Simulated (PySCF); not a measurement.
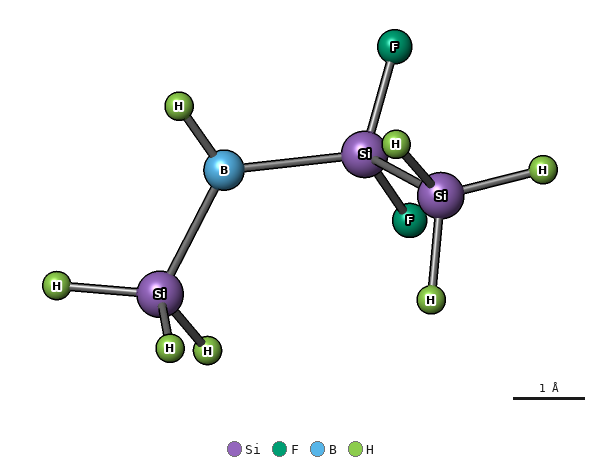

Fig. 1: The structure (ball-and-stick view, seen at a tilt). Bond lengths as drawn: B–H 1.21 Å, B–Si 2.00 to 2.01 Å, F–Si 1.63 Å, H–Si 1.49 to 1.50 Å and Si–Si 2.35 Å.

# Core-level calculation, with input and output: BSi₃H₇F₂

System: BSi₃H₇F₂.
Method: delta-SCF UKS SCAN, pcX-2 on the ionised atom, pcseg-1 elsewhere, spin-free X2C (PySCF 2.14.0).

### The input
```
{"job": {"kind": "xps", "holes": 5}, "charge": 0, "multiplicity": 1}
Si    -0.709915    -0.651938     0.866620
Si    -2.275537     0.779016    -0.155371
F     -1.180367    -0.921387     2.400666
B      1.151630     0.075872     0.763634
Si     2.341854    -0.256164    -0.820715
F     -0.828334    -2.097768     0.128771
H     -2.032392     0.801417    -1.630170
H     -3.656584     0.280121     0.119917
H     -2.128548     2.165877     0.383062
H      1.481179     0.885750     1.598647
H      2.144380    -1.599793    -1.443632
H      1.903411     0.780352    -1.819637
H      3.795116    -0.043550    -0.541958
```

The first line tells a small driver script what to run in PySCF; the rest is the geometry in Å.

Command:
```bash
OMP_NUM_THREADS=1 python <driver script> task.json out
```

### What the program printed
```
ground state, core basis on atom 0 (Si), 173 functions
  cycle   1  E = -1099.02827934  |g| = 6.70e-01
  cycle   2  E = -1098.80440508  |g| = 1.36e+00
  cycle   3  E = -1099.10308900  |g| = 5.11e-02
  cycle   4  E = -1099.10360547  |g| = 2.98e-02
  cycle   5  E = -1099.10390771  |g| = 5.95e-03
  cycle   6  E = -1099.10391769  |g| = 2.26e-03
  cycle   7  E = -1099.10392191  |g| = 5.20e-04
  cycle   8  E = -1099.10392288  |g| = 1.57e-04
  E(ground) = -1099.14699365 Eh
hole in Si 2p of atom 0
  cycle   1  E = -1094.77905576  |g| = 1.24e+00
  cycle   2  E = -1093.84599069  |g| = 1.59e+00
[... 8 cycles left out ...]
  E(ion) = -1095.16582768 Eh   <S^2> = 0.7527   hole on atom = 1.003   binding energy = 108.333 eV
  2p3/2 = 108.180 eV   2p1/2 = 108.809 eV
ground state, core basis on atom 1 (Si), 173 functions
[... 6 cycles left out ...]
  E(ground) = -1099.12862962 Eh
hole in Si 2p of atom 1
[... 9 cycles left out ...]
  E(ion) = -1095.19284073 Eh   <S^2> = 0.7527   hole on atom = 1.002   binding energy = 107.098 eV
  2p3/2 = 106.886 eV   2p1/2 = 107.509 eV
ground state, core basis on atom 2 (F), 162 functions
[... 6 cycles left out ...]
  E(ground) = -1099.12762448 Eh
hole in F 1s of atom 2
[... 9 cycles left out ...]
  E(ion) = -1073.68866267 Eh   <S^2> = 0.7569   hole on atom = 1.000   binding energy = 692.229 eV
ground state, core basis on atom 3 (B), 162 functions
[... 6 cycles left out ...]
  E(ground) = -1099.07158832 Eh
hole in B 1s of atom 3
[... 16 cycles left out ...]
  E(ion) = -1091.86850822 Eh   <S^2> = 1.2183   hole on atom = 1.000   binding energy = 196.006 eV
ground state, core basis on atom 5 (F), 162 functions
[... 5 cycles left out ...]
  cycle   6  E = -1099.03952292  |g| = 4.27e-04
  E(ground) = -1099.12774125 Eh
hole in F 1s of atom 5
  cycle   1  E = -1072.68948616  |g| = 2.58e+00
  cycle   2  E = -1072.62152569  |g| = 2.13e+00
  cycle   3  E = -1073.55205357  |g| = 3.34e-01
  cycle   4  E = -1073.56273701  |g| = 2.81e-01
  cycle   5  E = -1073.59170026  |g| = 6.01e-02
  cycle   6  E = -1073.59288361  |g| = 1.98e-02
  cycle   7  E = -1073.59317024  |g| = 3.34e-03
  cycle   8  E = -1073.59317749  |g| = 1.75e-03
  cycle   9  E = -1073.59317935  |g| = 4.10e-04
  E(ion) = -1073.68800291 Eh   <S^2> = 0.7566   hole on atom = 1.000   binding energy = 692.251 eV
```

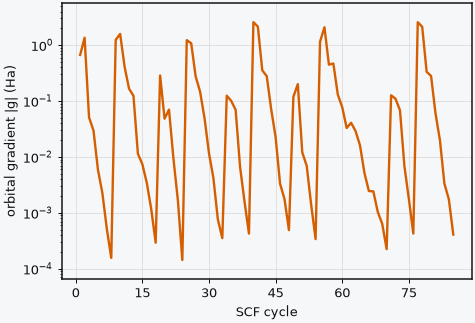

Fig. 2: Convergence of the self-consistent field: orbital gradient |g| against the SCF cycle. All cycles printed in the log are drawn one after another.

### Summary

| quantity | value |
| --- | --- |
| outcome | converged |
| hardware | 1 CPU thread, shared host |
| wall time | 56 s |
| peak memory | 0.6 GiB |

### Remarks

The core-hole state is spin-contaminated.

Hardware used: one thread of Intel Xeon Platinum 8488C. The machine was shared with other jobs.
